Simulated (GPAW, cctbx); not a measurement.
# Convergence of structure factors with the cutoff: CrO₂

CrO₂ (space group P4₂/mnm, No. 136); a = 4.476 Å and c = 2.944 Å. Three structure factors of the conventional cell, by PBE in GPAW, with cutoffs from 300 eV to 750 eV on a 4 × 4 × 6 mesh. The cell and the atoms were relaxed with PBE first.

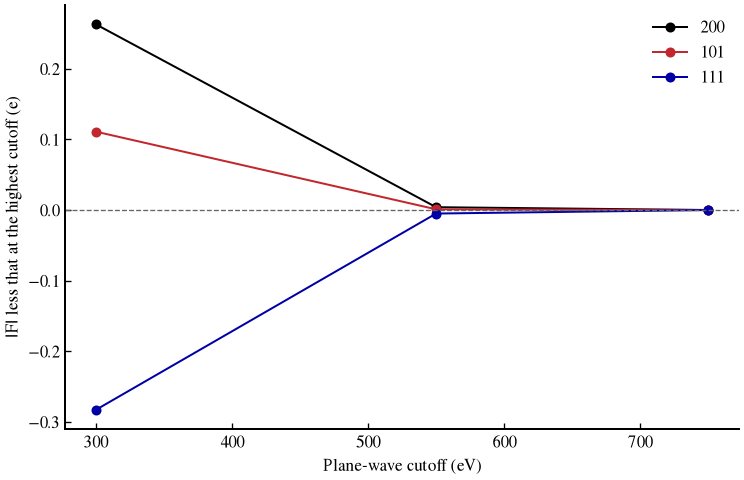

At 300 eV the worst of the three is off by 0.283 e from the last run. From 550 eV on, all three stay within 0.005 e of it. Bonding changes these structure factors by 1.16, 0.91 and 0.74 e.

Values given without a source come from calculations.

What the underlying runs cost (CrO2), on shared hosts:

| program | run | level | atoms | k-mesh | cutoff | hardware | runs | wall time |
| --- | --- | --- | --- | --- | --- | --- | --- | --- |
| GPAW | SCF and density | PBE, spin-polarised | 6 | 6×4×4 | 550 eV | 4 MPI ranks of Arm Neoverse V2 | 1 | 20 s |
| cctbx | structure factors | – | – | – | – | 1 thread of Arm Neoverse V2 | 3 | 0.25 to 0.3 s each |
| GPAW | SCF and density | PBE, spin-polarised | 6 | 6×4×4 | 300 eV | 4 MPI ranks of Arm Neoverse V2 | 1 | 11 s |
| GPAW | SCF and density | PBE, spin-polarised | 6 | 6×4×4 | 750 eV | 4 MPI ranks of Arm Neoverse V2 | 1 | 32 s |

Each time is that of one step. Some steps read the files of earlier runs, which need not all be listed here.
